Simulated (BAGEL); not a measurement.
**CH5ClSi (SMILES C[SiH2]Cl): PBE0/def2-SVPD (density fitting with qzvpp-jkfit)**

What is the energy change on altering one bond length of CH5ClSi at PBE0/def2-SVPD (density fitting with qzvpp-jkfit)? 

The results are computed with BAGEL 1.2.2.

8 further runs of the same task are left out: 6 that didn't finish, 2 set aside as unsound or not needed.

## 1. The structure to begin with

The species is CH5ClSi (8 atoms), meant as a singlet with charge 0. SMILES: `C[SiH2]Cl`. The shape is that of a PBE0-D4/def2-TZVP optimisation.

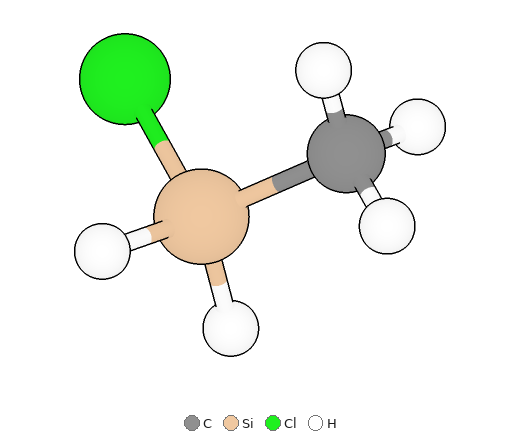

The structure, seen from a chosen angle (carbon grey, silicon light orange, chlorine green, hydrogen white).

## 2. A single-point energy at PBE0/def2-SVPD (density fitting with qzvpp-jkfit)

calc.json

```json
{ "bagel": [

{
  "title": "molecule",
  "basis": "def2-svpd.json",
  "df_basis": "qzvpp-jkfit",
  "angstrom": true,
  "geometry": [
    { "atom": "C", "xyz": [      -0.612000,       0.785400,      -0.173000 ] },
    { "atom": "Si", "xyz": [       0.439700,      -0.728800,       0.049300 ] },
    { "atom": "Cl", "xyz": [       1.888000,      -0.363900,       1.471100 ] },
    { "atom": "H", "xyz": [      -1.381300,       0.598900,      -0.927600 ] },
    { "atom": "H", "xyz": [      -0.006500,       1.632700,      -0.500600 ] },
    { "atom": "H", "xyz": [      -1.105800,       1.054800,       0.762800 ] },
    { "atom": "H", "xyz": [       1.139100,      -1.095500,      -1.206300 ] },
    { "atom": "H", "xyz": [      -0.361200,      -1.883600,       0.524300 ] }
  ]
},

{
  "title": "ks",
  "xc_func": "pbe0"
},

{
  "title": "print",
  "file": "orbitals.molden",
  "orbitals": true
}

]}
```

The basis set def2-SVPD is read from a file made from the Basis Set Exchange's data (not shown).

Command:

```console
$ BAGEL_NUM_THREADS=1 BAGEL calc.json > calc.out
```

Log:

```text
* using 1 threads per process

  ===============================================================
  ===============================================================

  *** Geometry ***

  { "atom" : "C", "xyz" : [     -1.156512,      1.484191,     -0.326923 ] },
  { "atom" : "Si", "xyz" : [      0.830913,     -1.377232,      0.093163 ] },
  { "atom" : "Cl", "xyz" : [      3.567803,     -0.687671,      2.779976 ] },
  { "atom" : "H", "xyz" : [     -2.610279,      1.131757,     -1.752910 ] },
  { "atom" : "H", "xyz" : [     -0.012283,      3.085356,     -0.945997 ] },
  { "atom" : "H", "xyz" : [     -2.089659,      1.993283,      1.441483 ] },
  { "atom" : "H", "xyz" : [      2.152587,     -2.070195,     -2.279577 ] },
  { "atom" : "H", "xyz" : [     -0.682569,     -3.559488,      0.990783 ] },

  Number of auxiliary basis functions:      421

  Since a DF basis is specified, we compute 2- and 3-index integrals:
    o Being stored without compression. Storage requirement is 0.041 GB

  Number of basis functions:      111
  Number of electrons      :       42

    * METHOD: MOLECULE                             0.20

  *** Kohn-Sham DFT ***

    * Removing 13796 points whose weight is below 1.00e-10
    * Grid points: 105452

  === Nuclear Repulsion ===
   147.7059479230

       - DIIS with orbital gradients will be used.

  === KS iteration (pbe0 / def2-svpd.json) ===
      0       -751.02841914          0.10270870           0.45
      1       -739.29243622          0.16194409           0.43
      2       -738.19713465          0.11463241           0.44
      3       -770.57435783          0.09384839           0.44
      4       -789.56559902          0.03837543           0.44
      5       -789.78704590          0.02411030           0.43
      6       -789.93795233          0.02291317           0.45
      7       -790.10012074          0.01497420           0.45
      8       -790.27026893          0.00422602           0.45
      9       -790.27940645          0.00129984           0.44
     10       -790.28046216          0.00016939           0.44
     11       -790.28048532          0.00002079           0.44
     12       -790.28048557          0.00000577           0.44
     13       -790.28048558          0.00000366           0.45
     14       -790.28048559          0.00000040           0.45
     15       -790.28048559          0.00000019           0.43
     16       -790.28048559          0.00000005           0.43
     17       -790.28048559          0.00000001           0.44
     18       -790.28048559          0.00000000           0.43
    * SCF iteration converged.

    * Permanent dipole moment:
           (    0.612838,    -0.175556,     0.451501) a.u.

    * METHOD: KS                                   8.96

    * METHOD: PRINT                                0.03

  ===============================================================
```

Wall time 9.3 s (1 thread of Arm Neoverse V1, shared host); peak memory 0.53 GiB.

## 3. The distorted shape, same level

dft.json

```json
{ "bagel": [

{
  "title": "molecule",
  "basis": "def2-svpd.json",
  "df_basis": "qzvpp-jkfit",
  "angstrom": true,
  "geometry": [
    { "atom": "C", "xyz": [   -0.537942,    0.744997,   -0.313346 ] },
    { "atom": "Si", "xyz": [    0.513758,   -0.769203,   -0.091046 ] },
    { "atom": "Cl", "xyz": [    1.962058,   -0.404303,    1.330754 ] },
    { "atom": "H", "xyz": [   -1.307242,    0.558497,   -1.067946 ] },
    { "atom": "H", "xyz": [    0.067558,    1.592297,   -0.640946 ] },
    { "atom": "H", "xyz": [   -1.105800,    1.054800,    0.762800 ] },
    { "atom": "H", "xyz": [    1.213158,   -1.135903,   -1.346646 ] },
    { "atom": "H", "xyz": [   -0.287142,   -1.924003,    0.383954 ] }
  ]
},
{ "title": "ks", "xc_func": "pbe0" },
{ "title": "print", "file": "orbitals.molden", "orbitals": true }

]}
```

The basis set def2-SVPD is read from a file made from the Basis Set Exchange's data (not shown).

Command:

```console
$ BAGEL_NUM_THREADS=1 BAGEL dft.json > dft.out
```

Log:

```text
* using 1 threads per process

  ===============================================================
  ===============================================================

  *** Geometry ***

  { "atom" : "C", "xyz" : [     -1.016563,      1.407840,     -0.592138 ] },
  { "atom" : "Si", "xyz" : [      0.970862,     -1.453583,     -0.172052 ] },
  { "atom" : "Cl", "xyz" : [      3.707752,     -0.764022,      2.514761 ] },
  { "atom" : "H", "xyz" : [     -2.470329,      1.055406,     -2.018125 ] },
  { "atom" : "H", "xyz" : [      0.127666,      3.009005,     -1.211212 ] },
  { "atom" : "H", "xyz" : [     -2.089659,      1.993283,      1.441483 ] },
  { "atom" : "H", "xyz" : [      2.292536,     -2.146546,     -2.544792 ] },
  { "atom" : "H", "xyz" : [     -0.542620,     -3.635839,      0.725568 ] },

  Number of auxiliary basis functions:      421

  Since a DF basis is specified, we compute 2- and 3-index integrals:
    o Being stored without compression. Storage requirement is 0.041 GB

  Number of basis functions:      111
  Number of electrons      :       42

    * METHOD: MOLECULE                             0.20

  *** Kohn-Sham DFT ***

    * Removing 13608 points whose weight is below 1.00e-10
    * Grid points: 105640

  === Nuclear Repulsion ===
   147.0931712988

       - DIIS with orbital gradients will be used.

  === KS iteration (pbe0 / def2-svpd.json) ===
      0       -751.18075758          0.10201327           0.43
      1       -740.21174262          0.15847006           0.44
      2       -738.51619209          0.11446842           0.44
      3       -770.62200138          0.09409102           0.44
      4       -789.50537518          0.03907067           0.43
      5       -789.78893128          0.02356617           0.43
      6       -789.95757320          0.02171996           0.43
      7       -790.12800413          0.01349854           0.43
      8       -790.26136622          0.00372091           0.43
      9       -790.26831323          0.00113266           0.44
     10       -790.26912766          0.00014595           0.45
     11       -790.26914400          0.00002190           0.46
     12       -790.26914426          0.00000906           0.44
     13       -790.26914430          0.00000366           0.43
     14       -790.26914431          0.00000057           0.44
     15       -790.26914431          0.00000020           0.44
     16       -790.26914431          0.00000006           0.44
     17       -790.26914431          0.00000001           0.43
     18       -790.26914431          0.00000000           0.44
    * SCF iteration converged.

    * Permanent dipole moment:
           (    0.601282,    -0.168354,     0.468853) a.u.

    * METHOD: KS                                   8.94

    * METHOD: PRINT                                0.03

  ===============================================================
```

It took 9.3 s on 1 thread of Arm Neoverse V1, shared host; peak memory 0.53 GiB.

## 4. Results

Level: PBE0/def2-SVPD (density fitting with qzvpp-jkfit).

| quantity | value |
| --- | --- |
| first shape: total energy | -790.28049 Eh |
| first shape: dipole moment | 1.99 D |
| first shape: HOMO energy | -8.81 eV |
| first shape: LUMO energy | 0.23 eV |
| first shape: HOMO–LUMO gap | 9.04 eV |
| distorted shape: total energy | -790.26914 Eh |
| distorted shape: dipole moment | 1.98 D |
| distorted shape: HOMO energy | -8.81 eV |
| distorted shape: LUMO energy | 0.16 eV |
| distorted shape: HOMO–LUMO gap | 8.97 eV |
| energy change with the C1–H6 bond stretched from 1.092 to 1.256 Å | 0.309 eV |

In words: With the C1–H6 bond stretched from 1.092 to 1.256 Å the energy rises by 0.31 eV (29.8 kJ/mol). The first shape isn't relaxed at this level, so the change isn't measured from a minimum.
